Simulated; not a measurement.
**Molecular dynamics of AlSi16 (part 4 of 4)**

AlSi16 (defect cell, 17 atoms in the cell); DFT PBEsol, scalar-relativistic, plane waves, PAW, PAW set soft_1, spin-polarised; cutoff 420 eV, 2×2×2 k-mesh, Fermi–Dirac smearing of 0.02 eV, collinear spins. It belongs to a series of runs on one base structure; here: dynamics from the last frame of the run before.

Geometry of the input (Å; fractional positions):
```
0.0000  5.4300  5.4300
5.4300  0.0000  5.4300
5.4300  5.4300  0.0000
Si 0.0026  0.0148  -0.0315
Si 0.1487  0.1298  0.0930
Si 0.0101  0.0276  0.4502
Si 0.1182  0.1483  0.5900
Si 0.0108  0.5230  -0.0141
Si 0.1297  0.6449  0.1421
Si -0.0346  0.5162  0.5019
Si 0.1162  0.6851  0.5916
Si 0.5162  0.0453  -0.0379
Si 0.6478  0.1430  0.1143
Si 0.5090  0.0423  0.4827
Si 0.6459  0.1857  0.5941
Si 0.4901  0.5205  -0.0062
Si 0.6328  0.6800  0.0723
Si 0.4839  0.5575  0.4580
Si 0.6051  0.6497  0.6254
Al 0.2385  0.3031  0.7257
```

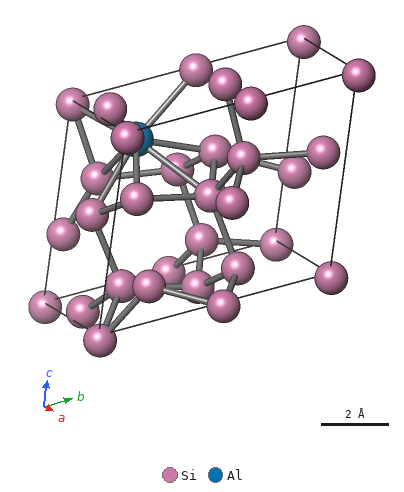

*The geometry at step 173 of the log (ball-and-stick view of the cell of the calculation, seen slightly off an axis).*

**Trajectory as extended XYZ, continued**
```
17
Lattice="0.0000 5.4300 5.4300 5.4300 0.0000 5.4300 5.4300 5.4300 0.0000" Properties=species:S:1:pos:R:3:forces:R:3 step=159 time_fs=318.0 energy=-10462.63736 temperature=651.8
Si   -0.0606   -0.3290    0.0356    1.2817   0.2770  -0.0211
Si    2.1757    0.3238    0.6688   -0.2661   0.3985   0.0399
Si    1.8866    2.6773    0.7807    0.6934  -0.0904   0.8222
Si    4.0988    3.8612    1.4276   -1.9702  -0.6025  -0.4940
Si    2.6218    0.0182    3.0404    1.4200   0.2519   0.8039
Si    4.4159    1.3343    4.3033   -2.0364   1.1049  -0.4766
Si    5.5101    2.6920    2.6874    1.3007  -0.9885   1.7259
Si    6.7486    3.9577    4.4161   -0.7363  -0.0075  -1.1088
Si    0.3186    2.7464    2.5998    0.8317  -0.9078   0.4240
Si    1.5321    4.0139    4.0942    1.0852  -0.4399   0.7810
Si    3.0894    5.3910    2.8613   -1.3934   0.3902   0.7792
Si    3.7811    6.9438    4.6321    0.4002  -0.5548  -0.3497
Si    2.9074    2.6683    5.7616   -0.8833  -1.0250  -1.1106
Si    4.0198    3.9285    7.3088   -0.7557   0.3060  -0.1012
Si    5.1084    5.1901    5.7326    1.4244   1.5440  -0.1853
Si    6.8605    6.5384    7.0434    0.1162   0.1778  -1.3019
Al    5.6319    5.7453    2.8073   -0.5122   0.1660  -0.2271
17
Lattice="0.0000 5.4300 5.4300 5.4300 0.0000 5.4300 5.4300 5.4300 0.0000" Properties=species:S:1:pos:R:3:forces:R:3 step=166 time_fs=332.0 energy=-10463.20968 temperature=879.3
Si   -0.1159   -0.2450   -0.0019    1.3258  -0.9803   0.9150
Si    2.1192    0.3458    0.6887    0.1031   0.3646   0.1124
Si    1.9243    2.6902    0.7821    0.4437   0.0380   0.6255
Si    4.0618    3.8044    1.3941   -1.6328   0.5145  -0.4775
Si    2.7365    0.0320    3.0247   -0.2981  -0.5160   0.2713
Si    4.3397    1.3236    4.2323   -1.5281   1.2009  -0.4722
Si    5.4706    2.6950    2.7233    1.3384  -1.1435   0.5513
Si    6.6469    3.9231    4.3655    0.3711   0.3044  -0.7291
Si    0.3490    2.6695    2.7473   -0.1003   0.9264  -0.2956
Si    1.5564    4.0222    4.1776    1.0748  -0.2327   0.4622
Si    3.0308    5.5002    2.9063   -1.1282  -0.5283   0.0472
Si    3.9014    6.9027    4.6537    0.2322  -0.0830   0.2921
Si    2.9659    2.6043    5.7119   -1.6178  -0.5253  -0.8731
Si    4.0227    3.9127    7.2304    0.2010  -0.4685   0.9111
Si    5.2174    5.1465    5.7735    0.8449   1.8883  -0.5182
Si    6.8407    6.5655    6.9390    0.3799   0.3987  -0.3733
Al    5.5768    5.8112    2.8544   -0.0098  -1.1581  -0.4491
17
Lattice="0.0000 5.4300 5.4300 5.4300 0.0000 5.4300 5.4300 5.4300 0.0000" Properties=species:S:1:pos:R:3:forces:R:3 step=173 time_fs=346.0 energy=-10463.28073 temperature=848.1
Si   -0.0911   -0.2164    0.0126   -0.1878  -0.4178   0.3583
Si    2.0721    0.3909    0.7171    0.6757   0.2015   0.4490
Si    1.9831    2.7045    0.8218   -0.8607   0.0626  -0.1500
Si    3.9315    3.7778    1.3379    1.0659   0.6623   0.6395
Si    2.8280    0.0086    3.0235   -1.7486  -1.5054  -0.7974
Si    4.1780    1.3818    4.1403    0.9342  -0.4580   0.6207
Si    5.5104    2.6277    2.7852   -0.3705  -0.2576  -1.9076
Si    6.5747    3.9115    4.2753    1.6247   0.7272   0.7032
Si    0.3773    2.6480    2.8729   -0.2646   1.2666  -0.5122
Si    1.6451    4.0161    4.2862    0.0663   0.1352  -0.2684
Si    2.9045    5.5748    2.9554   -0.0993  -0.7120  -0.2497
Si    4.0287    6.8573    4.6900   -0.5493   0.5046   0.3159
Si    2.9237    2.5154    5.6148   -0.9714   1.1246   0.7140
Si    4.0376    3.8716    7.2032    0.8742  -0.4182   0.0440
Si    5.3728    5.2157    5.7824   -0.7341   0.0993  -0.1897
Si    6.8457    6.6168    6.8170    0.5523   0.3722   1.0768
Al    5.5195    5.8013    2.8678   -0.0071  -1.3869  -0.8465
17
Lattice="0.0000 5.4300 5.4300 5.4300 0.0000 5.4300 5.4300 5.4300 0.0000" Properties=species:S:1:pos:R:3:forces:R:3 step=180 time_fs=360.0 energy=-10462.82115 temperature=581.0
Si   -0.0731   -0.2182    0.0516   -0.6876  -0.0096  -0.0888
Si    2.0681    0.4465    0.7704    0.6800  -0.1543   0.1454
Si    1.9854    2.7223    0.8532   -1.5889   0.1690  -0.3256
Si    3.8676    3.7969    1.3213    2.0874   0.7804   1.0006
Si    2.8133   -0.1042    2.9789   -1.1047  -0.9725  -0.4408
Si    4.0717    1.4116    4.0830    1.4712  -1.4454   0.3605
Si    5.5322    2.5477    2.7390   -0.9062   0.8596  -1.1473
Si    6.6026    3.9412    4.2249    1.2512   0.0339   0.6561
Si    0.3881    2.7000    2.9613   -0.1625  -0.2039  -0.5025
Si    1.7320    4.0235    4.3734   -1.3765   1.1290  -0.8867
Si    2.7775    5.6023    2.9886    1.1144  -0.4441  -0.1183
Si    4.1158    6.8452    4.7422   -1.1844   0.7385  -0.3007
Si    2.8284    2.4958    5.5621    1.1819   1.4073   1.2325
Si    4.1053    3.8064    7.1825    0.7832   0.0173  -0.5109
Si    5.4791    5.2904    5.7766   -1.4176  -1.3787  -0.1243
Si    6.8827    6.6864    6.7677    0.0217  -0.4233   1.8857
Al    5.4629    5.7059    2.8248   -0.1626  -0.1033  -0.8349
```

**Summary**

- outcome: finished
- mean temperature over the second half: 882 K
- trajectory: 180 steps, 360 fs
- ensemble: nvt_nose_hoover
- temperature in the input: 840.0 K
- time step: 2 fs
- electrons treated: 67
- potential energy (free energy of the electrons) (last step): −10462.8211 eV
- Fermi energy (last step): 7.023 eV
- net moment of the cell (last step): 0.00 μB
- integrated absolute moment (last step): 0.00 μB
- largest force (length of the vector) (last step): 2.443 eV/Å
- hardware: 1 thread of Arm Neoverse V1, 24 GiB of memory available, shared host
- wall time: 48 min
- peak memory: 0.69 GiB

**Notes**

The electronic state found may not be the lowest one. The program warns: a screening estimate came out negative during mixing; the PAW datasets were made with another functional; starting moments were lost or changed. The input asks for low accuracy. The k-point mesh may be coarse for a cell of this size, so the results may not be converged. So short a trajectory is not equilibrated.
